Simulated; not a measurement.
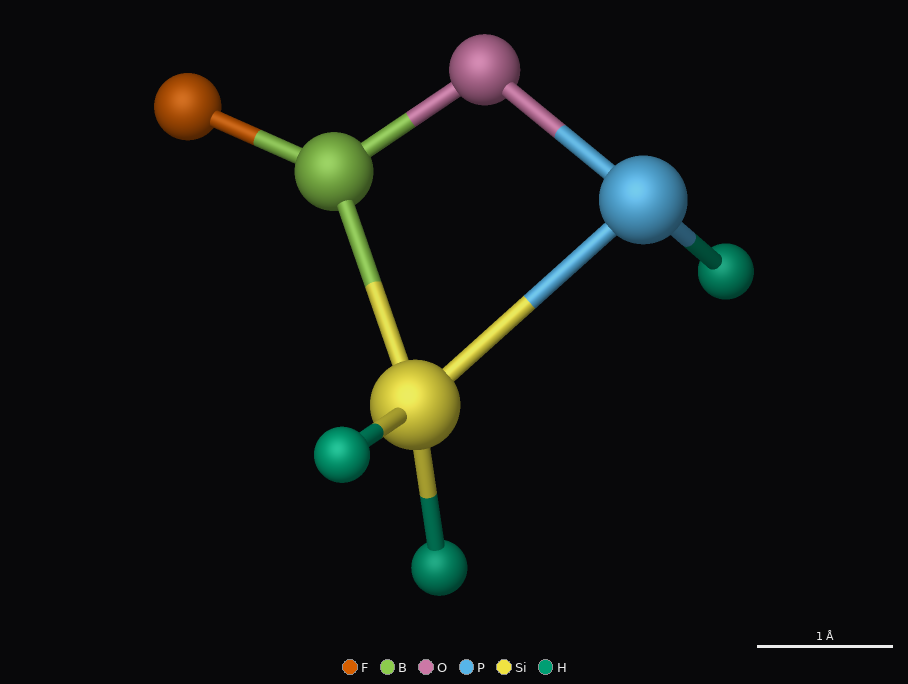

The picture shows the input geometry.

Input file:

```yaml
crystal:
  periodic: [false, false, false]
  atoms:
    - {symbol: F, position_ang: [0.234527, 2.447974, 0.503239]}
    - {symbol: B, position_ang: [-0.041072, 1.166992, 0.385209]}
    - {symbol: O, position_ang: [-0.656166, 0.489348, 1.392200]}
    - {symbol: P, position_ang: [-0.860402, -1.132476, 0.849615]}
    - {symbol: Si, position_ang: [0.181726, -0.298076, -1.009052]}
    - {symbol: H, position_ang: [0.348425, -1.664097, 1.390157]}
    - {symbol: H, position_ang: [1.537606, -0.812220, -1.330585]}
    - {symbol: H, position_ang: [-0.652346, -0.254646, -2.236582]}
basis:
  gaussian: {orbitals: "6-31G*"}
hamiltonian: {xc: {name: BLYP}}
md: {timestep: 0.5 fs, n_steps: 20, ensemble: nvt_nose_hoover, temperature: 300, initial_velocities: maxwell_boltzmann, seed: 460}
```

Command:

```sh
dft run in.yaml --threads 2 --pin off --events-out ev --progress --plain --max-ram 4352MiB
```

Output (its end):

```
mean field -22655.20355881 eV, -832.5633745376 hartree, gradient 1.7e-5 eV, S^2 0.000000; 1 other end points of the search recorded, 0 dependent functions left out
the calculation of the forces begins
reference -22655.20387815 eV, -832.5633862732 hartree; 27, 27 occupied and 62, 62 virtual orbitals, 948 factors
md step    20: t =    10.00 fs  T =   220.3 K  F+E_penalty+E_count = -22655.20355881 eV  E_kin = 0.170878 eV  conserved = -22655.03291273 eV  (29 SCF iters)
Total energy: -22655.20387815 eV, -832.5633862732 hartree
Atom 0 at     0.239405     2.490241     0.489350 Å, force     0.037565    -0.328484    -0.053823 eV/Å
Atom 1 at    -0.005027     1.176240     0.393937 Å, force    -0.294091     0.386620     0.223558 eV/Å
Atom 2 at    -0.667243     0.504013     1.394054 Å, force     0.378375     0.219280     0.209112 eV/Å
Atom 3 at    -0.867216    -1.179173     0.859824 Å, force    -0.150767    -0.481511     0.184585 eV/Å
Atom 4 at     0.183824    -0.270581    -1.019700 Å, force    -0.237837    -0.565691    -0.147329 eV/Å
Atom 5 at     0.294164    -1.840587     1.526855 Å, force    -0.373002     0.595968    -0.445454 eV/Å
Atom 6 at     1.406436    -1.036137    -1.288766 Å, force     0.675109     0.011919    -0.160840 eV/Å
Atom 7 at    -0.618682    -0.313948    -2.293389 Å, force    -0.035352     0.161900     0.190191 eV/Å
Dipole moment:     0.207269    -0.204362    -0.258806 e Å
```

The calculation finished and met its thresholds.

Run time: the run behind this (8 atoms in its input) took 36 s of wall time on 2 threads of Arm Neoverse V1. The host was shared, and the program was a development build.
